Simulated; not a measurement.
# Scatterers in a linear C chain, part 4 of 5

Wanted: T(E), conductance and thermopower of the chain with each of a few defects.

DFT PBE, plane waves, PAW; relaxation of a chain's period (the session's first sound run).

So far, conductance of the junction (G₀): step 5 (transmission, 17 atoms, spin none, defect C set into the …) 2.00. Also channels at the energy nearest the Fermi level, one spin: step 3 (bands of the perfect wire) 2.

**7. Relaxation of the scattering region, 18 atoms, spin collinear, defect NO placed at the side, top site**

This step: DFT PBE, plane waves, PAW; relaxation of a junction in a chain, ends held.

System of this step: linear C chain, NO placed at the side, top site. The cell holds 18 atoms: 16 C, 1 N and 1 O. Cell: a = 7.500 Å, b = 7.500 Å, c = 20.520 Å, α = 90.0°, β = 90.0°, γ = 90.0°. Regions: held atoms, 7 atoms (7 C); free atoms, 11 atoms (9 C, 1 N and 1 O). Vacuum lies along a and b. The structure's axis is c.

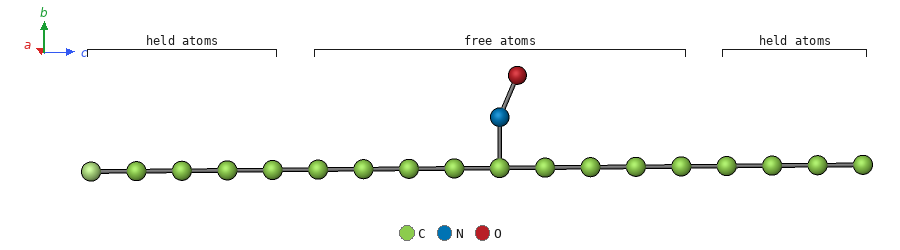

The cell of this step (carbon green, nitrogen blue, oxygen red). Some periodic images of atoms are drawn too.

11 atoms at the defect are free to relax, while 7 stay where the perfect chain has them, so that the ends still repeat as a lead.

Contents of input.yaml:

```yaml
crystal:
  lattice:
    - [7.5, 0.0, 0.0]
    - [0.0, 7.5, 0.0]
    - [0.0, 0.0, 20.5202488107]
  atoms:
    - { symbol: C, position: [0.5, 0.5, 0.0] }
    - { symbol: C, position: [0.5, 0.5, 0.0625] }
    - { symbol: C, position: [0.5, 0.5, 0.125] }
    - { symbol: C, position: [0.5, 0.5, 0.1875] }
    - { symbol: C, position: [0.5, 0.5, 0.25] }
    - { symbol: C, position: [0.5, 0.5, 0.3125] }
    - { symbol: C, position: [0.5, 0.5, 0.375] }
    - { symbol: C, position: [0.5, 0.5, 0.4375] }
    - { symbol: C, position: [0.5, 0.5, 0.5] }
    - { symbol: C, position: [0.5, 0.5, 0.5625] }
    - { symbol: C, position: [0.5, 0.5, 0.625] }
    - { symbol: C, position: [0.5, 0.5, 0.6875] }
    - { symbol: C, position: [0.5, 0.5, 0.75] }
    - { symbol: C, position: [0.5, 0.5, 0.8125] }
    - { symbol: C, position: [0.5, 0.5, 0.875] }
    - { symbol: C, position: [0.5, 0.5, 0.9375] }
    - { symbol: "N", position: [0.5, 0.69012, 0.5], spin: 0.3 }
    - { symbol: O, position: [0.5, 0.84612, 0.524366176], spin: 0.3 }
magnetization:
  spin_polarized: true
kpoints:
  mp_grid: { grid: [1, 1, 3] }
scf:
  occupations: { method: fermi_dirac, width: 0.05 }
hamiltonian:
  xc: pbe
relax:
  constraints: [{ sites: [0, 1, 2, 3, 13, 14, 15] }]
  f_tol: 0.03
  max_steps: 40
```

The run is started by

```bash
> dft run input.yaml --threads 4 --pin off --max-ram 8192MiB --backend cpu --events-out ev --progress --plain --runs-dir out
```

Numbers of over 12 decimals in the logs are rounded to 6 here.

Log:

```text
[...]
Crystal: 18 atoms, lattice volume = 1154.264 Å³
Basis set: ecut = 420 eV, 22613 PW (Γ), exchange–correlation on 108×108×288 points (8 copies of the dense FFT grid, shifted against one another)
Bands: 56, of which v1, the nominal top of the filled ones, is band 38 counted from 1 (37 counted from 0)
Symmetry: 2 space group operations
[...]
k-points: 2 of 3 (time reversal used)
[...]
Starting moments: Σ|m| = 0.6 μB on 2 of 18 sites
[...]
SCF iter   1: F=—  HF=-4957.752745 eV  |F-HF|=—  |Δ(HF+E_count)|=         —  Δρ=2.79e-2 (↑2.79e-2 ↓2.69e-2)  dr2=4.49e1  dr2_m=9.27e-2  M=0.092 μB ∫|m|=0.202 μB  β_m=0.30  ethr=3.10e-3  ⟨swp⟩=5.5  Hψ=1067  notcnv=0  defer=21
[...]
spin=Collinear: Resta preconditioning applied to the charge; magnetization (m = ρ↑ − ρ↓) channel mixes plain (no charge-response kernel on spin).
SCF iter   2: F=—  HF=-4954.585506 eV  |F-HF|=—  |Δ(HF+E_count)|=    3.17e0  Δρ=2.90e-2 (↑2.57e-2 ↓2.90e-2)  dr2=9.58e1  dr2_m=6.47e-2  M=0.055 μB ∫|m|=0.115 μB  β_m=0.30  ethr=3.10e-3  ⟨swp⟩=4.5  Hψ=491  notcnv=0  defer=38
[...]
SCF iter  28: F=-4944.071858 eV  HF=-4944.071858 eV  |F-HF|=8.57e-8  |Δ(HF+E_count)|=   8.05e-8  Δρ=1.99e-6 (↑1.81e-6 ↓1.99e-6)  dr2=1.09e-7  dr2_m=2.17e-8  M=0.349 μB ∫|m|=0.673 μB  ethr=3.14e-11  ⟨swp⟩=3.0  Hψ=403  notcnv=0
SCF 1 converged in 28 iterations: F = -4944.071858 eV  dr2 = 1.09e-7
[...]
relax step   1: F+E_penalty+E_count = -4944.07185815 eV  Δ(F+E_penalty+E_count) = +0.000e0 eV  max|allowed force component| = 7.855e0 eV/Å  Δτ_max = 0.0000 Å  (28 SCF iters, dr2 threshold 2.25e-5 eV, accepted)
[...]
Starting moments: Σ|m| = 0.6 μB on 2 of 18 sites; this step starts from the density that it was given
[...]
SCF iter  20: F=-4944.997134 eV  HF=-4944.997134 eV  |F-HF|=2.07e-7  |Δ(HF+E_count)|=   1.62e-7  Δρ=3.85e-6 (↑2.68e-6 ↓3.85e-6)  dr2=3.03e-7  dr2_m=8.42e-8  M=0.314 μB ∫|m|=0.542 μB  ethr=8.45e-10  ⟨swp⟩=1.0  Hψ=628  notcnv=0
SCF 2 converged in 20 iterations: F = -4944.997134 eV  dr2 = 3.03e-7
[...]
relax step   2: F+E_penalty+E_count = -4944.99713406 eV  Δ(F+E_penalty+E_count) = -9.253e-1 eV  max|allowed force component| = 4.218e0 eV/Å  Δτ_max = 0.1672 Å  (20 SCF iters, dr2 threshold 1.00e-4 eV, accepted)
[...]
SCF iter  27: F=-4945.932369 eV  HF=-4945.932370 eV  |F-HF|=9.17e-7  |Δ(HF+E_count)|=   1.05e-7  Δρ=3.84e-6 (↑3.84e-6 ↓3.27e-6)  dr2=1.05e-6  dr2_m=7.22e-8  M=0.197 μB ∫|m|=0.323 μB  ethr=5.41e-10  ⟨swp⟩=1.0  Hψ=581  notcnv=0
SCF 3 converged in 27 iterations: F = -4945.932369 eV  dr2 = 1.05e-6
[...]
relax step   3: F+E_penalty+E_count = -4945.93236873 eV  Δ(F+E_penalty+E_count) = -9.352e-1 eV  max|allowed force component| = 2.681e0 eV/Å  Δτ_max = 0.1945 Å  (27 SCF iters, dr2 threshold 1.00e-4 eV, accepted)
[... from here on, the SCF cycles and remarks between the steps are left out ...]
relax step   4: F+E_penalty+E_count = -4946.69356775 eV  Δ(F+E_penalty+E_count) = -7.612e-1 eV  max|allowed force component| = 3.906e0 eV/Å  Δτ_max = 0.1949 Å  (25 SCF iters, dr2 threshold 1.00e-4 eV, accepted)
relax step   5: F+E_penalty+E_count = -4947.04812194 eV  Δ(F+E_penalty+E_count) = -3.546e-1 eV  max|allowed force component| = 2.786e0 eV/Å  Δτ_max = 0.1910 Å  (10 SCF iters, dr2 threshold 1.00e-4 eV, accepted)
relax step   6: F+E_penalty+E_count = -4947.21313820 eV  Δ(F+E_penalty+E_count) = -1.650e-1 eV  max|allowed force component| = 1.253e0 eV/Å  Δτ_max = 0.2000 Å  (9 SCF iters, dr2 threshold 1.00e-4 eV, accepted)
relax step   7: F+E_penalty+E_count = -4947.26531395 eV  Δ(F+E_penalty+E_count) = -5.218e-2 eV  max|allowed force component| = 6.157e-1 eV/Å  Δτ_max = 0.0582 Å  (8 SCF iters, dr2 threshold 1.00e-4 eV, accepted)
relax step   8: F+E_penalty+E_count = -4947.28788467 eV  Δ(F+E_penalty+E_count) = -2.257e-2 eV  max|allowed force component| = 5.247e-1 eV/Å  Δτ_max = 0.0422 Å  (8 SCF iters, dr2 threshold 7.67e-5 eV, accepted)
relax step   9: F+E_penalty+E_count = -4947.29765116 eV  Δ(F+E_penalty+E_count) = -9.766e-3 eV  max|allowed force component| = 3.314e-1 eV/Å  Δτ_max = 0.0568 Å  (7 SCF iters, dr2 threshold 6.64e-5 eV, accepted)
relax step  10: F+E_penalty+E_count = -4947.29986691 eV  Δ(F+E_penalty+E_count) = -2.216e-3 eV  max|allowed force component| = 4.516e-2 eV/Å  Δτ_max = 0.0193 Å  (6 SCF iters, dr2 threshold 4.38e-5 eV, accepted)
SCF iter   1: F=—  HF=-4947.301620 eV  |F-HF|=—  |Δ(HF+E_count)|=         —  Δρ=3.20e-4 (↑3.20e-4 ↓3.12e-4)  dr2=8.79e-3  dr2_m=1.80e-5  M=0.942 μB ∫|m|=1.784 μB  β_m=0.30  ethr=3.08e-5  ⟨swp⟩=2.5  Hψ=480  notcnv=0  defer=35
[...]
SCF iter  10: F=-4947.300296 eV  HF=-4947.300296 eV  |F-HF|=1.27e-10  |Δ(HF+E_count)|=   3.36e-9  Δρ=2.19e-7 (↑1.98e-7 ↓2.19e-7)  dr2=1.02e-9  dr2_m=2.89e-10  M=0.950 μB ∫|m|=1.789 μB  ethr=2.77e-12  ⟨swp⟩=1.0  Hψ=578  notcnv=0
SCF 11 converged in 10 iterations: F = -4947.300296 eV  dr2 = 1.02e-9
relax step  11: F+E_penalty+E_count = -4947.30029611 eV  Δ(F+E_penalty+E_count) = -4.292e-4 eV  max|allowed force component| = 2.674e-2 eV/Å  Δτ_max = 0.0064 Å  (10 SCF iters, accepted)
SCF converged after 10 iterations
Magnetization: 0.9503 μB (37.9752 up, 37.0248 down)
Absolute magnetization: 1.7898 μB (∫|ρ↑−ρ↓|, with the PAW one-centre terms)
[...]
Per-site moments (μB) at R_I (Å): [(-0.026098, 0.529038), (0.057354, 0.529038), (-0.025444, 0.529038), (0.058332, 0.529038), (-0.023422, 0.525630), (0.054306, 0.525630), (-0.019106, 0.520772), (0.049246, 0.520772), (-0.014275, 0.559198), (0.049226, 0.522500), (-0.018766, 0.522500), (0.054143, 0.525665), (-0.023223, 0.525665), (0.058169, 0.529038), (-0.025329, 0.529038), (0.057310, 0.529038), (0.016960, 0.485894), (0.00840046, 0.485894)]
Free energy (F): -4947.300296 eV
[...]
Internal energy: -4947.262153 eV  (E = F + TS)
E sigma→0 (E₀):  -4947.281225 eV
Entropy (-TS):   -0.038143 eV (-2.119 meV/atom)
Fermi energy:    -3.667323 eV
[...]
--- Forces (eV/Å), atoms counted from 1 ---
  atom   1  C      0.00000000     0.00125428    -0.01700014
  atom   2  C      0.00000000    -0.00874224    -0.34936913
  atom   3  C      0.00000000    -0.02174987     0.80202361
  atom   4  C      0.00000000     0.03530678     0.03775155
  atom   5  C      0.00000000    -0.00228335    -0.00007332
  atom   6  C      0.00000000     0.00409480     0.00189387
  atom   7  C      0.00000000     0.00538777    -0.01409450
  atom   8  C      0.00000000    -0.00582206    -0.00457282
  atom   9  C      0.00000000    -0.01271359    -0.00846451
  atom  10  C      0.00000000    -0.02674047     0.01270527
  atom  11  C      0.00000000     0.00394190    -0.00131858
  atom  12  C      0.00000000    -0.00065237     0.01053118
  atom  13  C      0.00000000    -0.00051105     0.00642770
  atom  14  C      0.00000000     0.01307300    -0.02759536
  atom  15  C      0.00000000    -0.01325249    -0.83006701
  atom  16  C      0.00000000    -0.00411828     0.38083324
  atom  17  N      0.00000000     0.01161164    -0.00170057
  atom  18  O      0.00000000     0.02190704     0.00210283
  max |Σ_I F_I| component: 1.33e-5 eV/Å
--- Relaxed structure (11 steps of the walk, 11 accepted, 0 SCFs on fresh bases) ---
  F+E_penalty+E_count = -4947.30029611 eV   max|allowed force component| = 2.674e-2 eV/Å
  atoms:
    - { symbol: C, position: [0.5, 0.5, 0.0] }
    - { symbol: C, position: [0.5, 0.5, 0.0625] }
    - { symbol: C, position: [0.5, 0.5, 0.125] }
    - { symbol: C, position: [0.5, 0.5, 0.1875] }
    - { symbol: C, position: [0.5, 0.504086, 0.250942] }
    - { symbol: C, position: [0.5, 0.511081, 0.312987] }
    - { symbol: C, position: [0.5, 0.525677, 0.376784] }
    - { symbol: C, position: [0.5, 0.539198, 0.438108] }
    - { symbol: C, position: [0.5, 0.596315, 0.501075] }
    - { symbol: C, position: [0.5, 0.522663, 0.561405] }
    - { symbol: C, position: [0.5, 0.518098, 0.623110] }
    - { symbol: C, position: [0.5, 0.506613, 0.686963] }
    - { symbol: C, position: [0.5, 0.502239, 0.749044] }
    - { symbol: C, position: [0.5, 0.5, 0.812500] }
    - { symbol: C, position: [0.5, 0.5, 0.875] }
    - { symbol: C, position: [0.5, 0.5, 0.937500] }
    - { symbol: N, position: [0.5, 0.815657, 0.502962] }
    - { symbol: O, position: [0.5, 0.882844, 0.554847] }
```

Run time: 2.8 min. Hardware: 4 threads of Arm Neoverse V1, shared host; peak memory 1.6 GiB.

The steps of the relaxation:

```tsv
step	energy less that of the first step (eV)	largest force component (eV/Å)
1	0.0000	7.8550
2	-0.9253	4.2176
3	-1.8605	2.6813
4	-2.6217	3.9055
5	-2.9763	2.7863
6	-3.1413	1.2535
7	-3.1935	0.6157
8	-3.2160	0.5247
9	-3.2258	0.3314
10	-3.2280	0.0452
11	-3.2284	0.0267
```

Forces are held to the 2 operations that the run works with; a distortion that breaks them can't arise in this run.

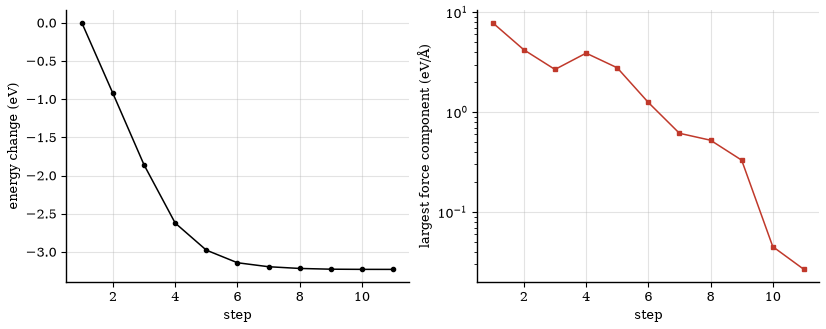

Energy and largest force along the relaxation.

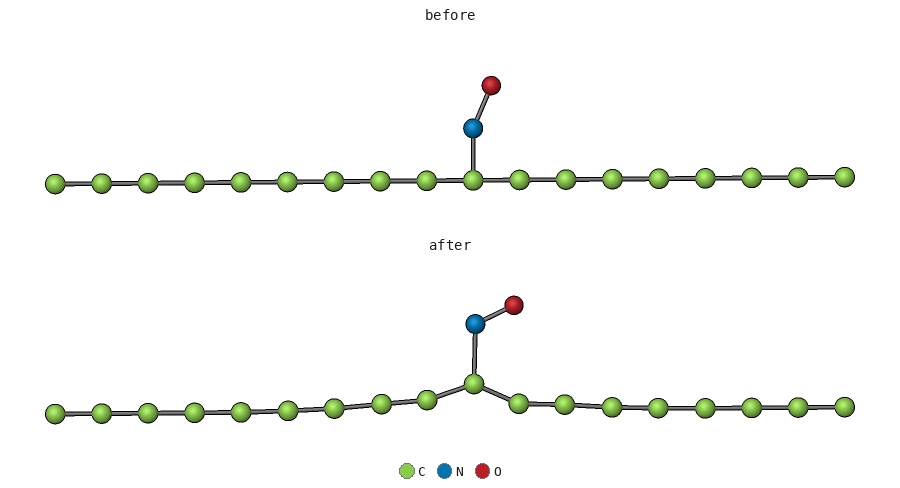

Before and after, at one scale.

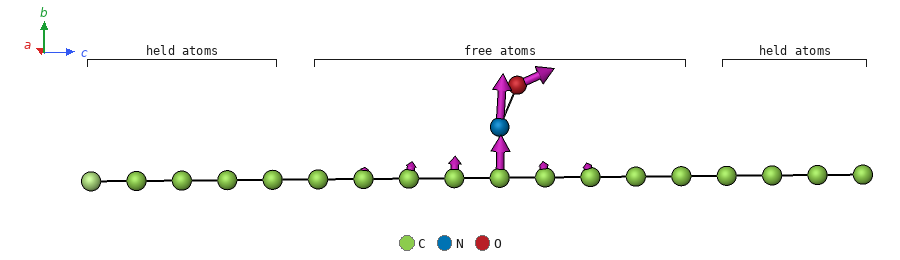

Displacements in the relaxation, exaggerated; the longest in the cell stands for 0.94 Å. Some periodic images of atoms are drawn too.

The atoms that moved most (Å):

```tsv
atom	dx	dy	dz	length
N17	0.000	0.942	0.061	0.943
C9	0.000	0.722	0.022	0.723
O18	0.000	0.275	0.625	0.683
C8	0.000	0.294	0.012	0.294
C7	0.000	0.193	0.037	0.196
C10	0.000	0.170	-0.022	0.171
C11	0.000	0.136	-0.039	0.141
C6	0.000	0.083	0.010	0.084
```

This step gave:

```
energy at zero smearing : -4947.2812 eV
total moment            : 0.9503 μB
absolute moment         : 1.790 μB
```

The largest force component on a free atom ends at 0.027 eV/Å, under the limit of 0.03. N ends nearest to O at 1.18 Å and C at 1.65 Å. 1 atom of the wire itself, hydrogen apart, moved by over 0.45 Å, up to 0.72 Å.

(Continued in part 5 of 5.)

[Logs are printed without paths, hosts, clocks, repeated set-up lines and the standing remarks that a program may print on its own settings, such as how far it seeks lower states.]

[Hosts, paths, dates, database ids (printed as entryN), source tags and the programs' standing remarks are cut or masked in the printed files.]
